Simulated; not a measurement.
C2H2F6GeO2 (SMILES FC(F)(F)[O][GeH2][O]C(F)(F)F)

Input file:

```
crystal:
  periodic: [false, false, false]
  atoms:
    - {symbol: F, position_ang: [0.970221, 2.054412, -2.445473]}
    - {symbol: C, position_ang: [0.071229, 1.502488, -1.644906]}
    - {symbol: F, position_ang: [-1.146326, 1.727329, -2.175883]}
    - {symbol: F, position_ang: [0.099507, 2.155566, -0.474663]}
    - {symbol: O, position_ang: [0.321353, 0.203925, -1.512887]}
    - {symbol: Ge, position_ang: [-0.666090, -0.884017, -0.480470]}
    - {symbol: O, position_ang: [0.470883, -1.492284, 0.764702]}
    - {symbol: C, position_ang: [0.622887, -0.925113, 1.958930]}
    - {symbol: F, position_ang: [1.618316, -1.509324, 2.608711]}
    - {symbol: F, position_ang: [-0.483724, -1.039524, 2.713435]}
    - {symbol: F, position_ang: [0.892517, 0.385241, 1.873118]}
    - {symbol: H, position_ang: [-0.944313, -2.109489, -1.332354]}
    - {symbol: H, position_ang: [-1.806159, -0.103908, 0.162641]}
basis:
  gaussian: {orbitals: def2-TZVPP}
hamiltonian: {xc: pbe0, dispersion: d4}
output: {orbitals: {seedname: orbitals}}
```

Command:

```sh
dft run in.yaml --threads 4 --pin off --events-out ev --progress --plain --max-ram 66560MiB --backend cuda --devices 0, --max-vram 37GiB
```

Geometry: PBE0-D4/def2-TZVP.

The calculation used RKS PBE0-D4/def2-TZVPP.

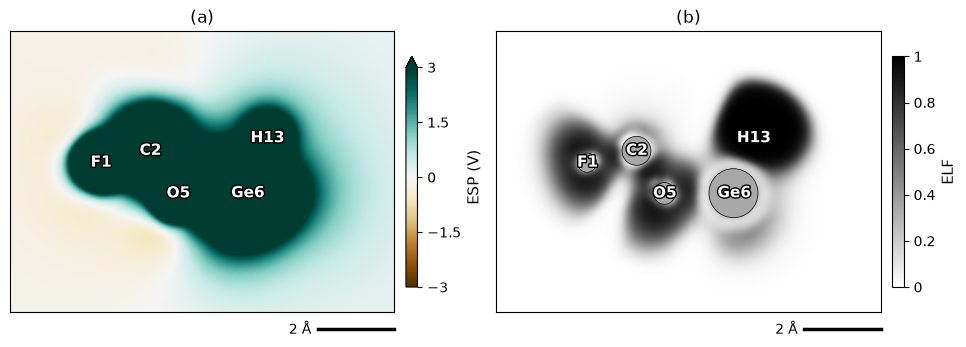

Figure 1. (a) molecular electrostatic potential; (b) ELF on the plane of atoms F1, C2 and O5. Grey discs cover the atomic cores in the ELF map.

**Interpret the plot.**

Atoms in the plane: F, C, O, Ge and H. C–F (1.32 Å): the ELF peaks at about 0.85 between the atoms, as expected for a polar covalent bond. C–O (1.33 Å): the ELF peaks at about 0.90 between the atoms: a shared but strongly polarised pair. Ge–O (1.80 Å): the ELF peaks at about 0.85 in the valence shell of O, 0.6 Å from its nucleus, and is about 0.35 at the midpoint. Ge–H (1.52 Å): the ELF climbs to about 1 towards the hydrogen. The ELF also peaks beside O5 and F1, away from the bonds: lone-pair regions. In this plane, outside the dense part of the molecule, the potential is most negative (−0.6 V) near O5.

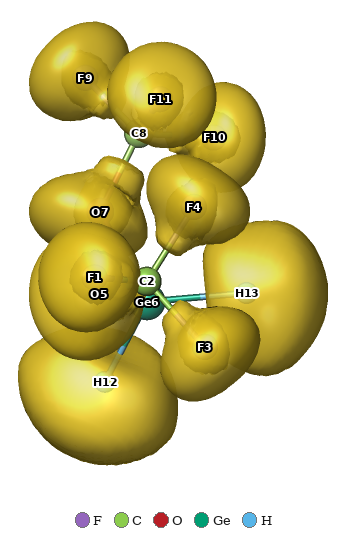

Figure 2. Isosurface of the ELF at 0.75 (yellow), seen at an oblique angle. Core shells and regions of very low density are left out.

**Describe the localisation domains.**

The ELF exceeds this value in two regions around hydrogen nuclei, six regions on F in which the atom's valence shell and bonds are merged and two regions on O in which the atom's valence shell and bonds are merged.

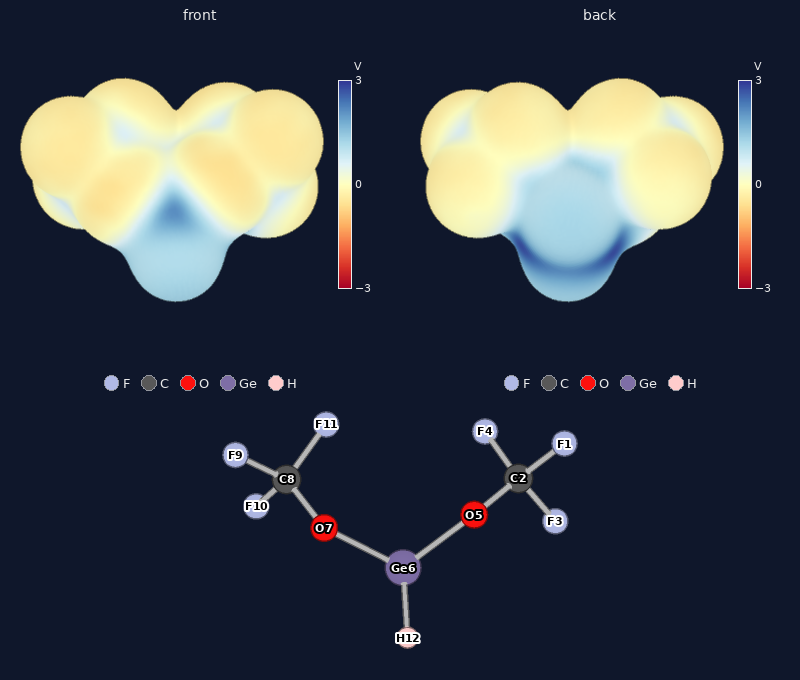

Figure 3. The electrostatic potential painted on the density surface at 0.002 e/bohr³, seen from the front and from behind; the colour scale runs from red (negative) to blue (positive). The bare structure is drawn below in the same view.

**Where is the surface potential most negative and most positive?**

The most negative region (about −0.5 V, or −12 kcal/mol for a unit charge) lies over O5 and O7, the most positive (about +2.7 V, or +62 kcal/mol for a unit charge) over Ge6.

Timing: the PBE0-D4/def2-TZVPP single point behind this (13 atoms in its input) took 3.9 s on one NVIDIA H100 GPU, with 4 threads of AMD EPYC 7R13. The host and GPU were shared with other jobs. The program was a development build.
